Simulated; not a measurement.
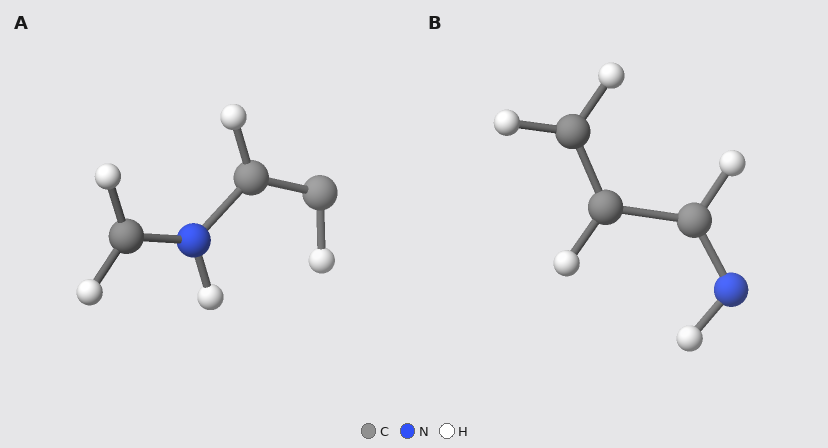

2 stationary structures of one formula. Geometries: PBE0-D4/def2-TZVP. Electronic energies: RHF-CCSD(T) (frozen core)/def2-TZVPP, without zero-point energy. No frequency run is at hand to confirm each as a minimum. Each is one conformer, not always the lowest.

Which is lowest in energy, and by how much?

Answer. B is lowest; A lies 3.334 eV above it.

Give E(B) − E(A) in eV at these levels too: PBE-D4/def2-TZVPP; PBE0-D4/def2-TZVPP; r2SCAN-D4/def2-TZVPP; B3LYP-D4/def2-TZVPP; RHF-CCSD(T) (frozen core)/def2-TZVPP; ωB97M-V/def2-TZVPP; PBE0-D4/def2-TZVP.

```
                               level  E(B) − E(A) (eV)
                   PBE-D4/def2-TZVPP            −3.040
                  PBE0-D4/def2-TZVPP            −3.205
                r2SCAN-D4/def2-TZVPP            −3.137
                 B3LYP-D4/def2-TZVPP            −3.171
RHF-CCSD(T) (frozen core)/def2-TZVPP            −3.334
                  ωB97M-V/def2-TZVPP            −3.296
                   PBE0-D4/def2-TZVP            −3.213
```

Time and hardware: 14 timed runs behind this (inputs of 9 atoms) took 2.1 to 57 s of wall time each (median 5.4 s), on 2 threads of Intel Xeon Platinum 8259CL. The hosts were shared with other jobs. The program was a development build.
